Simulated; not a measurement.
**What a change does: single-point calculation on CH5AlO**

System: CH5AlO.
Method of the first run: RHF/def2-TZVP.

Text and figures count atoms from 1; the logs count them from 0 in places.

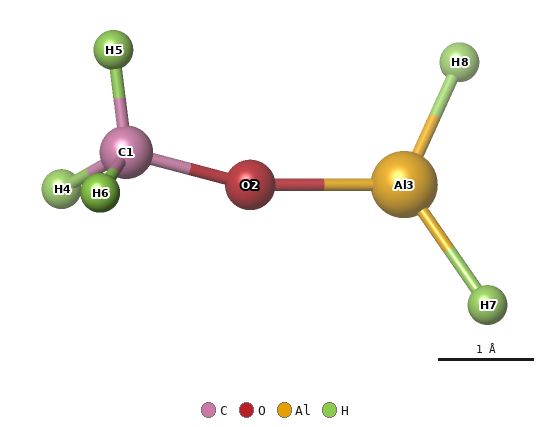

**Figure 1.** The structure (ball-and-stick view, seen at a tilt; atoms are numbered from 1 in the order of the input). Sticks mark near contacts.

**The input, the first run**
```yaml
crystal:
  periodic: [false, false, false]
  atoms:
    - { symbol: C, position_ang: [-1.045391, 0.965174, -0.493289] }
    - { symbol: O, position_ang: [-0.496905, -0.222316, -0.035892] }
    - { symbol: Al, position_ang: [0.517299, -1.424442, 0.511546] }
    - { symbol: H, position_ang: [-1.510457, 0.813625, -1.46179] }
    - { symbol: H, position_ang: [-0.297821, 1.748464, -0.595442] }
    - { symbol: H, position_ang: [-1.808533, 1.31416, 0.194532] }
    - { symbol: H, position_ang: [-0.08058, -2.61768, 1.352691] }
    - { symbol: H, position_ang: [2.042556, -1.307333, 0.156809] }
basis:
  gaussian: { orbitals: def2-TZVP }
hamiltonian:
  xc: hf
output:
  forces: true
```

Launched with:
```bash
dft run input.yaml --threads 1 --pin off --max-ram 2560MiB --backend cpu --events-out ev --progress --plain --runs-dir out
```

Hardware: 1 thread of Arm Neoverse V2, 112 GiB of memory available, shared host.

**Output (the first run)**
```
Engine: dft, aarch64-unknown-linux-gnu
Functional definition: HF
  exchange = exact_x
  correlation = 0
952 factors; their error is unknown
mean field evaluation 1: about -9729.0215 eV, gradient 3.7e1 eV
mean field evaluation 2: about -9730.8097 eV, gradient 2.5e1 eV
mean field evaluation 4: about -9731.8247 eV, gradient 5.6e-1 eV
mean field evaluation 8: about -9731.9259 eV, gradient 3.9e-1 eV
mean field -9731.92608663 eV, -357.6416871474 hartree, gradient 1.9e-5 eV, S^2 0.000000; 0 other end points of the search recorded, 0 dependent functions left out
the calculation of the forces begins
reference -9731.92608663 eV, -357.6416871474 hartree; 16, 16 occupied and 113, 113 virtual orbitals, 952 factors
Total energy: -9731.92608663 eV, -357.6416871474 hartree
Atom 0 at    -1.045391     0.965174    -0.493289 Å, force     0.087205    -0.248498     0.066075 eV/Å
Atom 1 at    -0.496905    -0.222316    -0.035892 Å, force     0.117014    -0.166309     0.174259 eV/Å
Atom 2 at     0.517299    -1.424442     0.511546 Å, force    -0.367393     0.530074    -0.235120 eV/Å
Atom 3 at    -1.510457     0.813625    -1.461790 Å, force     0.010820     0.005429    -0.002796 eV/Å
Atom 4 at    -0.297821     1.748464    -0.595442 Å, force     0.035150    -0.112515     0.026105 eV/Å
Atom 5 at    -1.808533     1.314160     0.194532 Å, force     0.000853     0.004512     0.004909 eV/Å
Atom 6 at    -0.080580    -2.617680     1.352691 Å, force     0.018907     0.062109    -0.059876 eV/Å
Atom 7 at     2.042556    -1.307333     0.156809 Å, force     0.097445    -0.074802     0.026445 eV/Å
Dipole moment:    -0.064958     0.171017    -0.058622 e Å
```

The input of the second run differs as follows (lines with − go, lines with + come):
```diff
-    - { symbol: C, position_ang: [-1.045391, 0.965174, -0.493289] }
+    - { symbol: C, position_ang: [-0.001123, 1.039295, -0.323502] }
-    - { symbol: H, position_ang: [-1.510457, 0.813625, -1.46179] }
-    - { symbol: H, position_ang: [-0.297821, 1.748464, -0.595442] }
-    - { symbol: H, position_ang: [-1.808533, 1.31416, 0.194532] }
-    - { symbol: H, position_ang: [-0.08058, -2.61768, 1.352691] }
-    - { symbol: H, position_ang: [2.042556, -1.307333, 0.156809] }
+    - { symbol: H, position_ang: [-0.192615, 1.288471, -1.362005] }
+    - { symbol: H, position_ang: [1.070592, 1.106737, -0.151119] }
+    - { symbol: H, position_ang: [-0.490428, 1.783688, 0.295962] }
+    - { symbol: H, position_ang: [0.113418, -2.934405, 0.297781] }
+    - { symbol: H, position_ang: [1.84622, -0.986745, 1.224535] }
```

Predict how the results change.

With the same method and basis, the second run lies 1.8 kcal/mol higher. The largest force goes from 0.686 to 0.863 eV/Å.

**Output (the second run)**
```
Engine: dft, aarch64-unknown-linux-gnu
Functional definition: HF
  exchange = exact_x
  correlation = 0
952 factors; their error is unknown
mean field evaluation 1: about -9728.9086 eV, gradient 3.6e1 eV
mean field evaluation 2: about -9730.7656 eV, gradient 2.4e1 eV
mean field evaluation 4: about -9731.7480 eV, gradient 6.2e-1 eV
mean field evaluation 8: about -9731.8471 eV, gradient 3.7e-1 eV
mean field -9731.84720057 eV, -357.6387881382 hartree, gradient 2.4e-5 eV, S^2 0.000000; 0 other end points of the search recorded, 0 dependent functions left out
the calculation of the forces begins
reference -9731.84720057 eV, -357.6387881382 hartree; 16, 16 occupied and 113, 113 virtual orbitals, 952 factors
Total energy: -9731.84720057 eV, -357.6387881382 hartree
Atom 0 at    -0.001123     1.039295    -0.323502 Å, force    -0.281302     0.544176    -0.095264 eV/Å
Atom 1 at    -0.496905    -0.222316    -0.035892 Å, force     0.050929    -0.022891    -0.171634 eV/Å
Atom 2 at     0.517299    -1.424442     0.511546 Å, force     0.058336    -0.821720     0.255563 eV/Å
Atom 3 at    -0.192615     1.288471    -1.362005 Å, force     0.018295     0.021283    -0.013144 eV/Å
Atom 4 at     1.070592     1.106737    -0.151119 Å, force     0.031084     0.140953    -0.008097 eV/Å
Atom 5 at    -0.490428     1.783688     0.295962 Å, force     0.040207     0.056825    -0.013325 eV/Å
Atom 6 at     0.113418    -2.934405     0.297781 Å, force    -0.018634     0.090609     0.048017 eV/Å
Atom 7 at     1.846220    -0.986745     1.224535 Å, force     0.101085    -0.009233    -0.002116 eV/Å
Dipole moment:     0.161859     0.148543    -0.016045 e Å
```

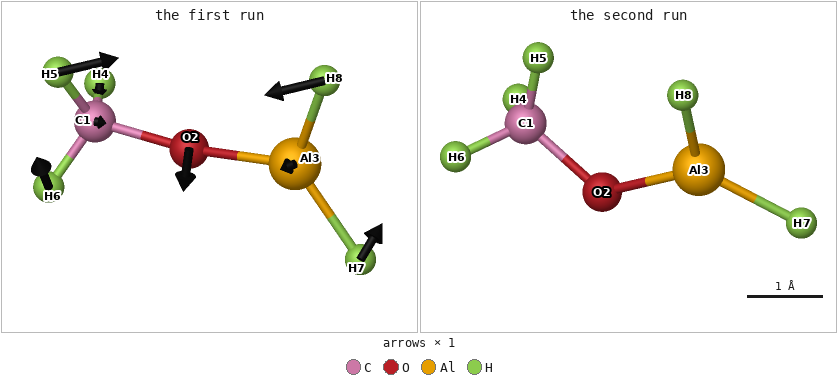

**Figure 2.** The two input geometries at one scale (ball-and-stick view, seen at a tilt). The black arrows on the first give the shifts of the atoms after the best rigid fit, at true length. The largest moves after the best rigid fit, 0.85 Å, are those of H5 and H8. Largest moves by element: H 0.85 Å, O 0.64 Å, Al 0.25 Å, C 0.17 Å.

**The two runs side by side**

| quantity | the first run | the second run |
| --- | --- | --- |
| outcome | converged | converged |
| total energy (hartree) | −357.641687 | −357.638788 |
| largest force (eV/Å) | 0.686 | 0.863 |
| basis functions | 129 | 129 |
| wall time (shared host) | 1.4 s | 1.5 s |
